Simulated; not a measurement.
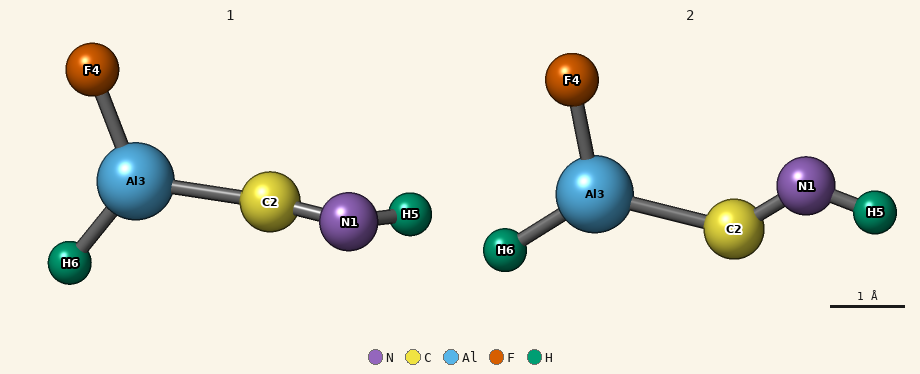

Two geometries of CH2AlFN (multiplicity 2), drawn at one scale. One is the start of a relaxation, the other its converged end. Style: ball-and-stick. Shown at a tilt.

Level of theory: UHF/def2-SVP. Settings: collinear spin; force threshold 0.015 eV/Å; at most 40 steps.

Which one is relaxed?

Answer. Structure 1 is the relaxed one. The run was meant to prepare an end point of a later path (torsion) calculation, from a guessed geometry; whether the relaxed structure still is that end point isn't judged here. The atom that moves furthest after the best rigid fit is N1 (0.56 Å). By element the largest moves are N 0.56 Å, C 0.42 Å, H 0.40 Å, F 0.32 Å, Al 0.19 Å. Near-neighbour distances that change, for instance: C2–Al3 1.980 → 1.897 Å, Al3–H6 1.532 → 1.558 Å, Al3–F4 1.646 → 1.651 Å. Bond angles that change, for instance: N1–C2–Al3 134.9° → 166.3°, C2–Al3–H6 134.0° → 122.3°, C2–N1–H5 127.5° → 118.2°. After 16 accepted moves (19 points after the start) the energy has fallen by 0.400 eV. Largest force component: 1 eV/Å at the start, 0.013 eV/Å at the end. The line search rejected the trial steps at points 6, 11, 13 of the run, counted from 0.

Run time: the run behind this (6 atoms in its input) took 39 s (wall time) on one thread of Arm Neoverse V1, with a peak memory of 0.14 GiB. Command: `dft run input.yaml --threads 1 --pin off --max-ram 2048MiB --backend cpu --events-out ev --progress --plain --runs-dir out`. The host was shared, so the time is rough. The program was a development build.
